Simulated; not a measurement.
# Puckered GeSe bilayer (AB) in a perpendicular field, part 2 of 3

Aim: how the puckered GeSe bilayer (AB) screens a field along its normal, and what the field does to its bands. A positive field points along +c.

Plane-wave DFT, PBE-D3(BJ), built-in PAW.

So far. Step 2 (Relaxation): The lattice constant a goes from 4.260 to 4.316 Å.

## 3. Single point, field 0, start network

A sawtooth potential applies the field, turning back in the middle of the vacuum. With the dipole correction the typed value is the field outside the slab. The induced dipole is small, so the SCF threshold is tight.

The cell differs from the one that the last finished run ended in (c 47.392 → 26.071 Å).

Contents of input.yaml:

```yaml
crystal:
  lattice:
    - [4.3158741467, 0.0, 0.0]
    - [0.0, 3.9295510464, 0.0]
    - [0.0, 0.0, 26.071278662]
  atoms:
    - { symbol: Ge, position: [0.0459451738, 0.0, 0.3452074644] }
    - { symbol: Se, position: [0.4524343159, 0.5, 0.3458589317] }
    - { symbol: Se, position: [0.9536181761, 0.0, 0.4412433424] }
    - { symbol: Ge, position: [0.5480023341, 0.5, 0.4427654303] }
    - { symbol: Ge, position: [0.0480023341, 0.5, 0.5572345697] }
    - { symbol: Se, position: [0.4536181761, 0.0, 0.5587566576] }
    - { symbol: Se, position: [0.9524343159, 0.5, 0.6541410683] }
    - { symbol: Ge, position: [0.5459451738, 0.0, 0.6547925356] }
kpoints:
  mp_grid: { grid: [10, 12, 1] }
  band_path:
    path:
      - [0, 0, 0]
      - [0.5, 0, 0]
      - [0.5, 0.5, 0]
      - [0, 0, 0]
      - [0, 0.5, 0]
      - [0.5, 0.5, 0]
    npoints: 16
hamiltonian:
  xc: pbe
  dispersion: d3bj
scf:
  occupations: { method: fermi_dirac, width: 0.02585 }
  convergence: { dr2_threshold: 1.0e-10 }
efield:
  axis: 3
  dipole_correction: true
  ramp_position: 0.97
  ramp_width: 0.06
  amplitude: 0
output:
  dos: { projected: true, e_range: [-6, 5] }
  write_potential: true
  write_density: true
  volumetric_format: npy
  elf: true
```

The run is started by

```bash
> dft run input.yaml --threads 4 --pin off --max-ram 8192MiB --backend cpu --events-out ev --progress --plain --runs-dir out
```

Numbers of over 12 decimals in the logs are rounded to 6 here.

The program printed:

```text
[...]
Crystal: 8 atoms, lattice volume = 442.154 Å³
Basis set: ecut = 420 eV, 8661 PW (Γ)
Bands: 72, of which v1, the nominal top of the filled ones, is band 60 counted from 1 (59 counted from 0)
Symmetry: 2 space group operations
k-points: 42 of 120 (time reversal used)
[...]
SCF iter   1: F=—  HF=-39060.271856 eV  |F-HF|=—  |Δ(HF+E_count)|=         —  Δρ=1.37e-3  dr2=2.65e-2  ethr=1.77e-3  p=0.000 e·Å  D=7.25e-14 V/Å  ΔV_dip=-0.00 eV  dr2_dipole=3.54e-10  V_vac-E_F(+/−)=4.22/4.22 eV  ⟨swp⟩=7.1  Hψ=11361  notcnv=0  defer=20
efield: sawtooth ramp at fractional position 0.9700 (set: `efield.ramp_position`, or a place that a band, a saddle search or an elastic batch's reference lends), width 0.0600; the density the first Hamiltonian is built on has a dipole p = 0.000 e·Å; the dipole correction subtracts the counter field D = 7.25e-14 V/Å, which shifts the + side's vacuum level by -0.00 eV against the − side's; the planar-averaged density in the ramp window peaks in size at 5.9e-6 e/Å³
[...]
SCF iter   2: F=—  HF=-39060.267079 eV  |F-HF|=—  |Δ(HF+E_count)|=   4.78e-3  Δρ=6.91e-4  dr2=1.23e-2  ethr=2.20e-5  p=0.000 e·Å  D=3.98e-6 V/Å  ΔV_dip=-0.00 eV  dr2_dipole=1.08e-9  V_vac-E_F(+/−)=4.19/4.19 eV  ⟨swp⟩=2.6  Hψ=4820  notcnv=0  defer=227
[...]
SCF iter  12: F=-39060.266358 eV  HF=-39060.266358 eV  |F-HF|=3.13e-10  |Δ(HF+E_count)|=  7.28e-12  Δρ=4.64e-8  dr2=2.02e-11  ethr=1.00e-12  p=-0.000 e·Å  D=-5.29e-8 V/Å  ΔV_dip=0.00 eV  dr2_dipole=2.38e-14  V_vac-E_F(+/−)=4.04/4.04 eV  ⟨swp⟩=9.8  Hψ=10157  notcnv=0
[...]
SCF 1 converged in 12 iterations: F = -39060.266358 eV  dr2 = 2.02e-11
[...]
NSCF: frozen V_eff on 81 k-points
efield: sawtooth ramp at fractional position 0.9700 (kept from the solve that this one continues, or follows in the run), width 0.0600; the density the first Hamiltonian is built on has a dipole p = -0.000 e·Å; the dipole correction subtracts the counter field D = -5.29e-8 V/Å, which shifts the + side's vacuum level by +0.00 eV against the − side's; the planar-averaged density in the ramp window peaks in size at 4.0e-6 e/Å³
WARN: The output density's exchange-correlation potential varies sharply where the density is thin. Do not read a vacuum level from v_tot or v_xc, or from such a field of the output density. On a cell that repeats whose density bears no net charge and no dipole along the vacuum's axis use v_es (v_loc + v_h of the components); under efield.dipole_correction with no amplitude use v_es + v_field, which holds any externa [...]
SCF converged after 12 iterations
Free energy (F): -39060.266358 eV
[...]
Internal energy: -39060.266358 eV  (E = F + TS)
E sigma→0 (E₀):  -39060.266358 eV
Fermi energy:    1.449345 eV
Dipole field:    D = -0.000000 V/Å  (p = -0.000000 e·Å, saw-weighted, corrected)
Work function:   Φ+ = 4.0372 eV   Φ− = 4.0372 eV
Levels:          The Fermi level and band energies are counted from a zero that moves with the ramp; work functions are not
[...]
--- Band table (eV; the first three rows and the last of 42) ---
  k-point 0: bands = [... 56 lower, -0.9268, -0.7455, 0.2764, 0.3671, 2.1046, 3.4199, 3.6122, 3.6565, ... 8 higher]
  k-point 1: bands = [... 56 lower, -0.7758, -0.6526, 0.2828, 0.3625, 2.1084, 3.4847, 3.7726, 3.8770, ... 8 higher]
  k-point 2: bands = [... 56 lower, -0.5063, -0.4898, 0.2653, 0.3005, 2.1388, 3.3728, 3.7095, 3.7313, ... 8 higher]
  k-point 41: bands = [... 56 lower, -0.8329, -0.8329, -0.8226, -0.8226, 3.8616, 3.8616, 4.0216, 4.0216, ... 8 higher]
```

The job ended after 98 s (4 threads of Arm Neoverse V1, shared host; peak memory 2.2 GiB; 6.5 min of CPU time).

This step gave:

| Property | Result |
| --- | --- |
| gap on the k-mesh | 1.178 eV |
| dipole along the normal | -4.70e-7 e·Å |
| gap along the path | 1.151 eV |
| smallest direct gap along the path | 1.151 eV |
| ionisation energy, upper face | 4.613 eV |
| electron affinity, upper face | 3.462 eV |
| gap, the smaller of path and mesh | 1.151 eV |

Running mean over a fixed 2.8 Å (it still follows the layers) of the planar mean; the ramp of the sawtooth is left out. The electron's electrostatic potential energy less the Fermi level by z:

| z (Å) | electron's electrostatic potential energy less the Fermi level (eV) |
| --- | --- |
| 4 | 4.04 |
| 5 | 4.03 |
| 6 | 3.98 |
| 7 | 2.95 |
| 8 | -1.17 |
| 9 | -3.22 |
| 10 | -4.29 |
| 11 | -3.85 |
| 12 | -3.01 |
| 13 | -1.99 |
| 14 | -2.93 |
| 15 | -3.75 |
| 16 | -4.33 |
| 17 | -3.28 |
| 18 | -1.45 |
| 19 | 2.73 |
| 20 | 3.97 |
| 21 | 4.03 |
| 22 | 4.04 |
| 23 | 4.04 |

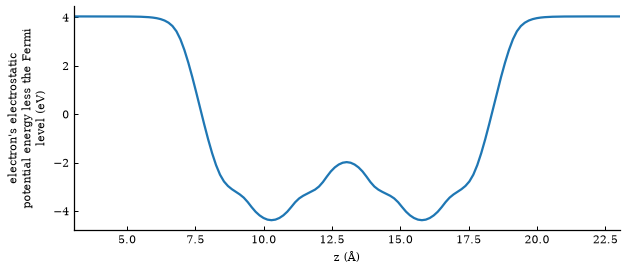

Electron's electrostatic potential energy less the Fermi level against z.

The density of states has structure finer than the step of the table below, so its rows give means over 0.5 eV, whole bins alone (the curve runs from -6 to 2.57 eV). Peaks (eV: height): -4.26: 8.24, -3.85: 9.37, -2.61: 10.9, -2.22: 7.82, -1.75: 7.33, -1.26: 12.9, 0.84: 8.63.

The density of states by energy, zero at the Fermi level of the run, which the smearing sets inside the gap; means over each step:

| energy (eV) | density of states (states/eV a cell) |
| --- | --- |
| -5.5 | 1.39 |
| -5.0 | 3.55 |
| -4.5 | 4.36 |
| -4.0 | 6.28 |
| -3.5 | 5.36 |
| -3.0 | 5.75 |
| -2.5 | 6.74 |
| -2.0 | 4.59 |
| -1.5 | 6.53 |
| -1.0 | 3.52 |
| -0.5 | 0.137 |
| 0.0 | 0 |
| 0.5 | 0.641 |
| 1.0 | 5.08 |
| 1.5 | 4.46 |
| 2.0 | 6.15 |

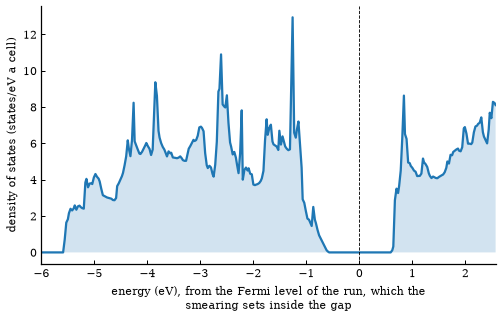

Density of states, plotted against energy.

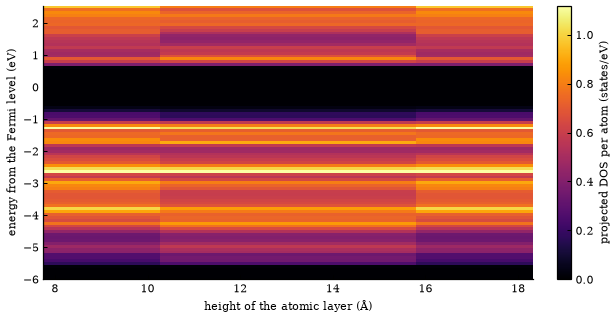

Projected DOS per atom over height of the atomic layer and energy from the Fermi level. Layers: GeSe GeSe GeSe GeSe from below.

Electronic bands along the path, in eV, zero at the Fermi level of the run, which the smearing sets inside the gap:

| point | band 57 | band 58 | band 59 | band 60 | band 61 | band 62 | band 63 | band 64 |
| --- | --- | --- | --- | --- | --- | --- | --- | --- |
| Γ | -2.38 | -2.19 | -1.17 | -1.08 | 0.66 | 1.97 | 2.16 | 2.21 |
| X | -1.19 | -1.19 | -0.89 | -0.89 | 0.86 | 0.86 | 1.24 | 1.24 |
| S | -2.28 | -2.28 | -2.27 | -2.27 | 2.41 | 2.41 | 2.57 | 2.57 |
| Γ | -2.38 | -2.19 | -1.17 | -1.08 | 0.66 | 1.97 | 2.16 | 2.21 |
| Y | -1.67 | -1.54 | -1.53 | -1.47 | 0.80 | 0.85 | 0.93 | 0.94 |
| S | -2.28 | -2.28 | -2.27 | -2.27 | 2.41 | 2.41 | 2.57 | 2.57 |

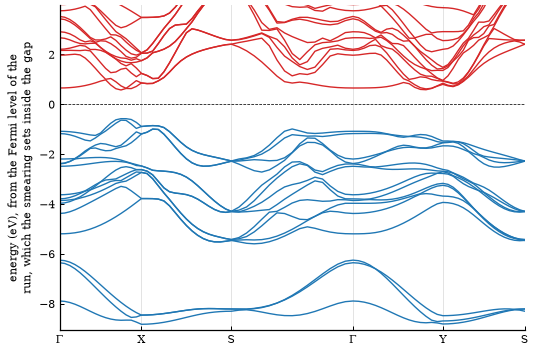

Electronic bands along the path; lines of filled and empty bands in two colours.

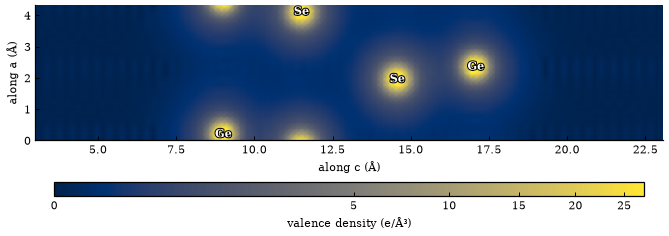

Valence density in the ca plane at fractional y = 0.000, with atoms of Ge and Se within 0.2 Å of it. It is the smooth field of the valence electrons, not physical close to the nuclei. The colour scale is stretched toward low values. The far vacuum is left out of the map.

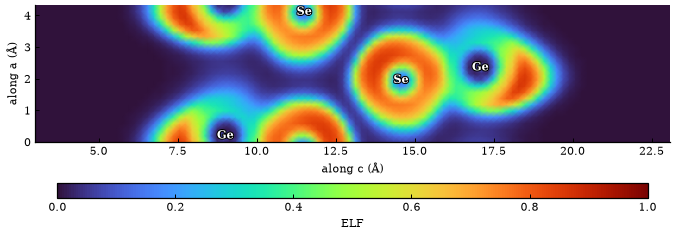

ELF in the ca plane at fractional y = 0.000, with atoms of Ge and Se within 0.2 Å of it. It is the smooth field of the valence electrons, not physical close to the nuclei. The far vacuum is left out of the map.

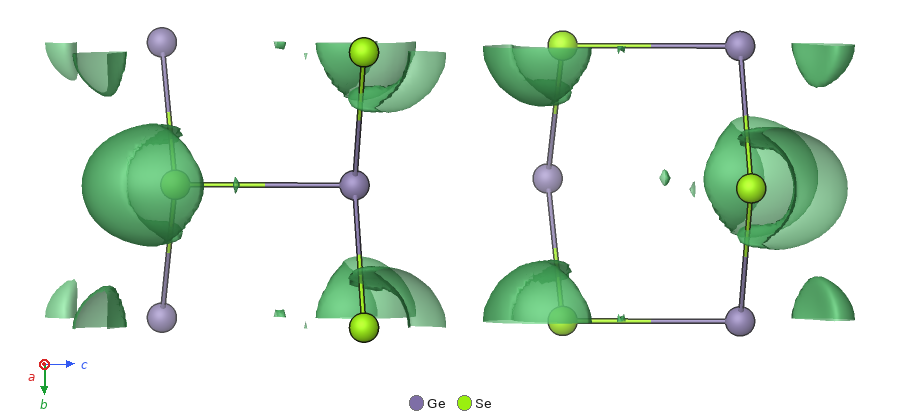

Surface of ELF = 0.79.

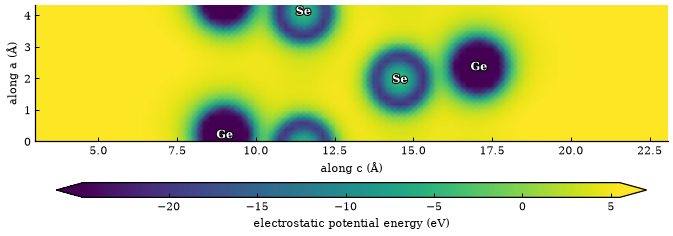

Electrostatic potential energy in the ca plane at fractional y = 0.000, with atoms of Ge and Se within 0.2 Å of it. With pseudopotentials it is smooth inside the atoms' cores, unlike the true potential. The far vacuum is left out of the map.

The gap is 1.15 eV, with the valence edge 4.61 eV and the conduction edge 3.46 eV under the upper vacuum level.

## 4. Atoms held, field 0.05 V/Å

input.yaml, as its differences from that of step 3:

```diff
@@ -36,5 +36,4 @@
   ramp_width: 0.06
-  amplitude: 0
+  amplitude: 0.05
 output:
-  dos: { projected: true, e_range: [-6, 5] }
   write_potential: true
@@ -42,2 +41 @@
   volumetric_format: npy
-  elf: true
```

The program printed:

```text
[...]
Crystal: 8 atoms, lattice volume = 442.154 Å³
Basis set: ecut = 420 eV, 8661 PW (Γ)
Bands: 72, of which v1, the nominal top of the filled ones, is band 60 counted from 1 (59 counted from 0)
Symmetry: 2 space group operations
k-points: 42 of 120 (time reversal used)
[...]
k-point 0: bands = [... 56 lower, -0.9210, -0.7452, 0.2748, 0.3685, 2.1041, 3.4192, 3.6110, 3.6575, ... 8 higher]
  k-point 1: bands = [... 56 lower, -0.7767, -0.6518, 0.2811, 0.3641, 2.1079, 3.4842, 3.7718, 3.8774, ... 8 higher]
  k-point 2: bands = [... 56 lower, -0.5109, -0.4855, 0.2625, 0.3031, 2.1384, 3.3724, 3.7075, 3.7328, ... 8 higher]
  k-point 41: bands = [... 56 lower, -0.8444, -0.8349, -0.8217, -0.8105, 3.8518, 3.8711, 4.0054, 4.0376, ... 8 higher]
[key lines of the parts left out:]
SCF converged after 13 iterations
Free energy (F): -39060.267551 eV
Fermi energy:    1.449487 eV
Dipole field:    D = 0.019528 V/Å  (p = 0.047716 e·Å, saw-weighted, corrected)
```

Wall time 1.7 min (4 threads); peak memory 1.8 GiB; 6.7 min of CPU time.

The dipole is 0.0477 e·Å, and the gap 1.149 eV.

## 5. Atoms held, field -0.05 V/Å

input.yaml, as its differences from that of step 4:

```diff
@@ -36,3 +36,3 @@
   ramp_width: 0.06
-  amplitude: 0.05
+  amplitude: -0.05
 output:
```

The program printed:

```text
[...]
Crystal: 8 atoms, lattice volume = 442.154 Å³
Basis set: ecut = 420 eV, 8661 PW (Γ)
Bands: 72, of which v1, the nominal top of the filled ones, is band 60 counted from 1 (59 counted from 0)
Symmetry: 2 space group operations
k-points: 42 of 120 (time reversal used)
[...]
k-point 0: bands = [... 56 lower, -0.9210, -0.7452, 0.2748, 0.3685, 2.1041, 3.4192, 3.6110, 3.6575, ... 8 higher]
  k-point 1: bands = [... 56 lower, -0.7767, -0.6518, 0.2811, 0.3641, 2.1079, 3.4842, 3.7718, 3.8774, ... 8 higher]
  k-point 2: bands = [... 56 lower, -0.5109, -0.4855, 0.2625, 0.3031, 2.1384, 3.3724, 3.7075, 3.7328, ... 8 higher]
  k-point 41: bands = [... 56 lower, -0.8444, -0.8349, -0.8217, -0.8105, 3.8518, 3.8711, 4.0054, 4.0376, ... 8 higher]
[key lines of the parts left out:]
SCF converged after 13 iterations
Free energy (F): -39060.267551 eV
Fermi energy:    1.449487 eV
Dipole field:    D = -0.019528 V/Å  (p = -0.047716 e·Å, saw-weighted, corrected)
```

The job ended after 1.7 min (4 threads; peak memory 1.8 GiB).

The dipole is -0.0477 e·Å, and the gap 1.149 eV.

## 6. Atoms held, field 0.1 V/Å

input.yaml, as its differences from that of step 5:

```diff
@@ -34,5 +34,5 @@
   dipole_correction: true
-  ramp_position: 0.97
-  ramp_width: 0.06
-  amplitude: -0.05
+  ramp_position: 0.9578
+  ramp_width: 0.0844
+  amplitude: 0.1
 output:
```

The program printed:

```text
[...]
Crystal: 8 atoms, lattice volume = 442.154 Å³
Basis set: ecut = 420 eV, 8661 PW (Γ)
Bands: 72, of which v1, the nominal top of the filled ones, is band 60 counted from 1 (59 counted from 0)
Symmetry: 2 space group operations
k-points: 42 of 120 (time reversal used)
[...]
k-point 0: bands = [... 56 lower, -0.9112, -0.7440, 0.2702, 0.3725, 2.1026, 3.4171, 3.6074, 3.6604, ... 8 higher]
  k-point 1: bands = [... 56 lower, -0.7795, -0.6495, 0.2763, 0.3683, 2.1065, 3.4824, 3.7695, 3.8784, ... 8 higher]
  k-point 2: bands = [... 56 lower, -0.5198, -0.4777, 0.2560, 0.3095, 2.1370, 3.3712, 3.7027, 3.7363, ... 8 higher]
  k-point 41: bands = [... 56 lower, -0.8560, -0.8474, -0.8106, -0.7986, 3.8418, 3.8803, 3.9888, 4.0532, ... 8 higher]
[key lines of the parts left out:]
SCF converged after 15 iterations
Free energy (F): -39060.271130 eV
Fermi energy:    1.449798 eV
Dipole field:    D = 0.039061 V/Å  (p = 0.095445 e·Å, saw-weighted, corrected)
```

Elapsed: 1.8 min, on 4 threads; peak memory 1.8 GiB; 7.2 min of CPU time.

The dipole is 0.0954 e·Å, and the gap 1.141 eV.

## 7. Single point, field -0.1 V/Å

input.yaml, as its differences from that of step 6:

```diff
@@ -36,3 +36,3 @@
   ramp_width: 0.0844
-  amplitude: 0.1
+  amplitude: -0.1
 output:
```

The program printed:

```text
[...]
Crystal: 8 atoms, lattice volume = 442.154 Å³
Basis set: ecut = 420 eV, 8661 PW (Γ)
Bands: 72, of which v1, the nominal top of the filled ones, is band 60 counted from 1 (59 counted from 0)
Symmetry: 2 space group operations
k-points: 42 of 120 (time reversal used)
[...]
k-point 0: bands = [... 56 lower, -0.9112, -0.7440, 0.2702, 0.3725, 2.1026, 3.4171, 3.6074, 3.6604, ... 8 higher]
  k-point 1: bands = [... 56 lower, -0.7795, -0.6495, 0.2763, 0.3683, 2.1065, 3.4824, 3.7695, 3.8784, ... 8 higher]
  k-point 2: bands = [... 56 lower, -0.5198, -0.4777, 0.2560, 0.3095, 2.1370, 3.3712, 3.7027, 3.7363, ... 8 higher]
  k-point 41: bands = [... 56 lower, -0.8560, -0.8474, -0.8106, -0.7986, 3.8418, 3.8803, 3.9888, 4.0532, ... 8 higher]
[key lines of the parts left out:]
SCF converged after 15 iterations
Free energy (F): -39060.271130 eV
Fermi energy:    1.449798 eV
Dipole field:    D = -0.039061 V/Å  (p = -0.095445 e·Å, saw-weighted, corrected)
```

Elapsed: 1.8 min, on 4 threads; peak memory 1.8 GiB.

The dipole is -0.0954 e·Å, and the gap 1.141 eV.

## 8. Atoms held, field 0.2 V/Å

input.yaml, as its differences from that of step 7:

```diff
@@ -36,3 +36,3 @@
   ramp_width: 0.0844
-  amplitude: -0.1
+  amplitude: 0.2
 output:
```

The program printed:

```text
[...]
Crystal: 8 atoms, lattice volume = 442.154 Å³
Basis set: ecut = 420 eV, 8661 PW (Γ)
Bands: 72, of which v1, the nominal top of the filled ones, is band 60 counted from 1 (59 counted from 0)
Symmetry: 2 space group operations
k-points: 42 of 120 (time reversal used)
[...]
k-point 0: bands = [... 56 lower, -0.8908, -0.7396, 0.2546, 0.3856, 2.0965, 3.4085, 3.5953, 3.6693, ... 8 higher]
  k-point 1: bands = [... 56 lower, -0.7896, -0.6412, 0.2606, 0.3818, 2.1005, 3.4748, 3.7608, 3.8817, ... 8 higher]
  k-point 2: bands = [... 56 lower, -0.5402, -0.4613, 0.2384, 0.3260, 2.1315, 3.3663, 3.6884, 3.7442, ... 8 higher]
  k-point 41: bands = [... 56 lower, -0.8798, -0.8729, -0.7891, -0.7754, 3.8208, 3.8979, 3.9548, 4.0836, ... 8 higher]
[key lines of the parts left out:]
SCF converged after 13 iterations
Free energy (F): -39060.285447 eV
Fermi energy:    1.450087 eV
Dipole field:    D = 0.078130 V/Å  (p = 0.190911 e·Å, saw-weighted, corrected)
```

Run time: 1.8 min. Hardware: 4 threads; peak memory 1.8 GiB.

The dipole is 0.191 e·Å, and the gap 1.111 eV.

## 9. Single point, field -0.2 V/Å

input.yaml, as its differences from that of step 8:

```diff
@@ -36,3 +36,3 @@
   ramp_width: 0.0844
-  amplitude: 0.2
+  amplitude: -0.2
 output:
```

The program printed:

```text
[...]
Crystal: 8 atoms, lattice volume = 442.154 Å³
Basis set: ecut = 420 eV, 8661 PW (Γ)
Bands: 72, of which v1, the nominal top of the filled ones, is band 60 counted from 1 (59 counted from 0)
Symmetry: 2 space group operations
k-points: 42 of 120 (time reversal used)
[...]
k-point 0: bands = [... 56 lower, -0.8908, -0.7396, 0.2546, 0.3856, 2.0965, 3.4085, 3.5953, 3.6693, ... 8 higher]
  k-point 1: bands = [... 56 lower, -0.7896, -0.6412, 0.2606, 0.3818, 2.1005, 3.4748, 3.7608, 3.8817, ... 8 higher]
  k-point 2: bands = [... 56 lower, -0.5402, -0.4613, 0.2384, 0.3260, 2.1315, 3.3663, 3.6884, 3.7442, ... 8 higher]
  k-point 41: bands = [... 56 lower, -0.8798, -0.8729, -0.7891, -0.7754, 3.8208, 3.8979, 3.9548, 4.0836, ... 8 higher]
[key lines of the parts left out:]
SCF converged after 13 iterations
Free energy (F): -39060.285447 eV
Fermi energy:    1.450087 eV
Dipole field:    D = -0.078130 V/Å  (p = -0.190911 e·Å, saw-weighted, corrected)
```

Elapsed: 1.8 min, on 4 threads; peak memory 1.8 GiB.

The dipole is -0.191 e·Å, and the gap 1.111 eV.

## 10. Atoms held, field 0.3 V/Å

input.yaml, as its differences from that of step 9:

```diff
@@ -34,5 +34,5 @@
   dipole_correction: true
-  ramp_position: 0.9578
-  ramp_width: 0.0844
-  amplitude: -0.2
+  ramp_position: 0.9551
+  ramp_width: 0.0899
+  amplitude: 0.3
 output:
```

The program printed:

```text
[...]
Crystal: 8 atoms, lattice volume = 442.154 Å³
Basis set: ecut = 420 eV, 8661 PW (Γ)
Bands: 72, of which v1, the nominal top of the filled ones, is band 60 counted from 1 (59 counted from 0)
Symmetry: 2 space group operations
k-points: 42 of 120 (time reversal used)
[...]
k-point 0: bands = [... 56 lower, -0.8712, -0.7329, 0.2337, 0.4018, 2.0858, 3.3918, 3.5773, 3.6793, ... 8 higher]
  k-point 1: bands = [... 56 lower, -0.8041, -0.6300, 0.2400, 0.3982, 2.0901, 3.4586, 3.7473, 3.8853, ... 8 higher]
  k-point 2: bands = [... 56 lower, -0.5625, -0.4461, 0.2187, 0.3436, 2.1219, 3.3575, 3.6689, 3.7499, ... 8 higher]
  k-point 41: bands = [... 56 lower, -0.9046, -0.8993, -0.7687, -0.7533, 3.7986, 3.9141, 3.9194, 4.1125, ... 8 higher]
[key lines of the parts left out:]
SCF converged after 13 iterations
Free energy (F): -39060.309313 eV
Fermi energy:    1.449049 eV
Dipole field:    D = 0.117221 V/Å  (p = 0.286430 e·Å, saw-weighted, corrected)
```

Wall time 1.8 min (4 threads); peak memory 1.8 GiB.

The dipole is 0.286 e·Å, and the gap 1.072 eV.

[end of part 2 of 3]

[Logs are printed without paths, hosts, clocks, repeated set-up lines and the standing remarks that a program may print on its own settings, such as how far it seeks lower states.]

[Hosts, paths, dates, database ids (printed as entryN), source tags and the programs' standing remarks are cut or masked in the printed files.]

[Maps of the electrostatic potential energy from the program leave out the sawtooth potential of an applied field or a dipole correction, so their vacuum need not be flat; planar profiles and work functions include it.]
